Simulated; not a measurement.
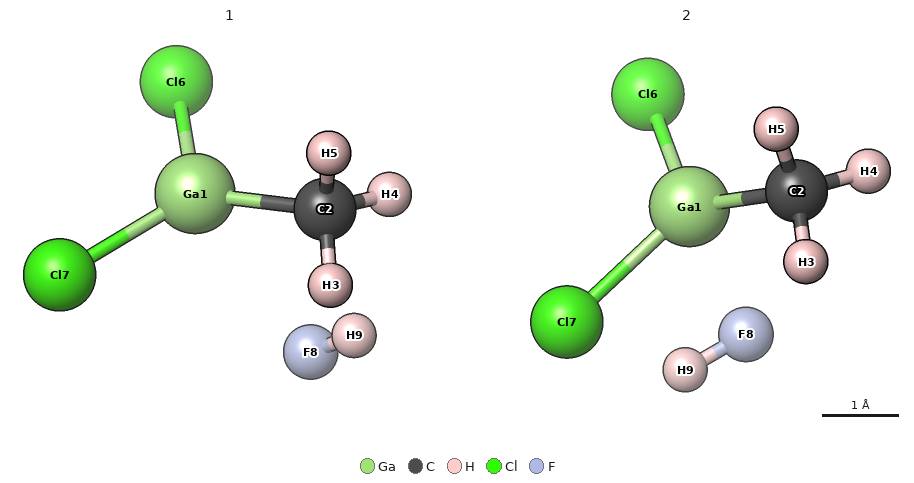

Two geometries of CH4Cl2FGa, drawn at one scale. One is the start of a relaxation, the other its converged end. A ball-and-stick model, seen from a free direction.

The calculation used RKS B3LYP/def2-SVP. Set-up: no spin polarisation; force threshold 0.03 eV/Å; at most 50 steps.

### Which of the two is the end point?

Structure 2 is the relaxed one. The run was meant to prepare an end point of a later path (reaction) calculation, from a guessed geometry; whether the relaxed structure still is that end point isn't judged here. After 29 accepted moves (34 points after the start) the energy has fallen by 38.1 kJ/mol. Largest force component: 0.25 eV/Å at the start, 0.022 eV/Å at the end. The line search rejected the trial steps at points 10, 12, 19, 22, 30 of the run, counted from 0. The forces were under the threshold at step 8 (counted from 0), but the run went on from there. The atom that moves furthest after the best rigid fit is H9 (1.81 Å). By element the largest moves are H 1.81 Å, Cl 0.99 Å, Ga 0.53 Å, C 0.41 Å, F 0.38 Å. Among the contacts that change: Ga1–F8 2.892 → 2.246 Å, Ga1–Cl7 2.159 → 2.239 Å, F8–H9 0.926 → 0.955 Å, Ga1–C2 1.977 → 1.955 Å. Among the angles between lasting bonds that change: Cl6–Ga1–Cl7 115.9° → 111.8°, C2–Ga1–Cl6 121.6° → 125.4°, C2–Ga1–Cl7 122.2° → 120.2°. Cost: 56 s on 4 threads of Intel(R) Xeon(R) Platinum 8488C (Sapphire Rapids) (shared host), peak memory 0.32 GiB.
